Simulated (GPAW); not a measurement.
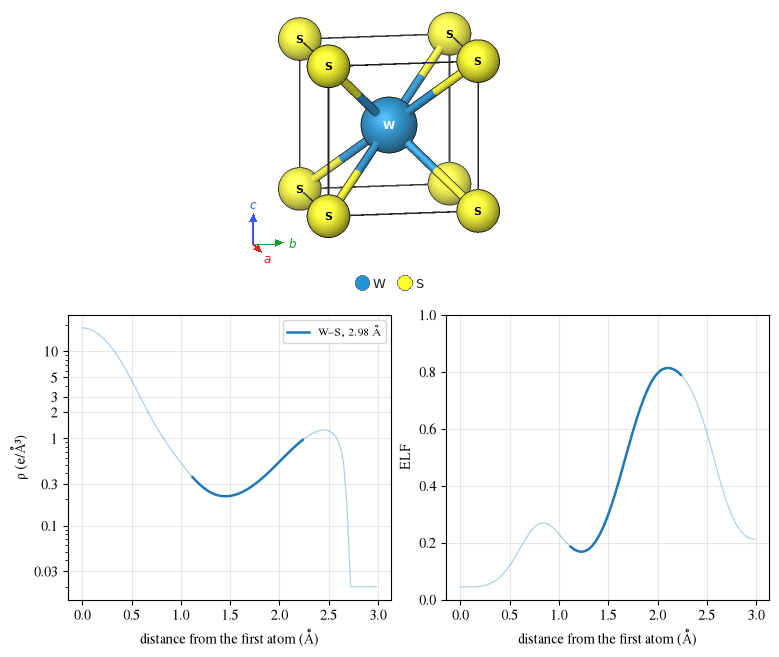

The picture shows: WS. Valence charge density (pseudo) and electron localisation function along straight lines between neighbouring atoms. Thin, pale parts lie inside the atomic spheres. The structure is drawn too.

Space group Pm-3m; a cell that goes back to a database of computed crystals (as listed there, or changed since), not necessarily the ambient phase; a generated structure, not necessarily the stable one; computed pressure about −38 GPa in this cell.

The calculation used Kohn-Sham DFT of a periodic cell, PBEsol, PAW data sets made by gpaw-setup for the functional in GPAW.

Core electrons are frozen (PAW), and the valence fields are smoothed inside the atomic spheres.

**What can be read from the curves?**

W–S (2.98 Å): the density is about 0.22 e/Å³ at the midpoint; the ELF peaks at about 0.80 in the valence shell of S, 0.9 Å from its nucleus, and drops to about 0.15 between the two atoms.

Timing: the GPAW run behind this (2 atoms in its input) took 13 s of wall time on one thread of AMD EPYC 7R43 (Zen 3). The host was shared, so the time is rough.
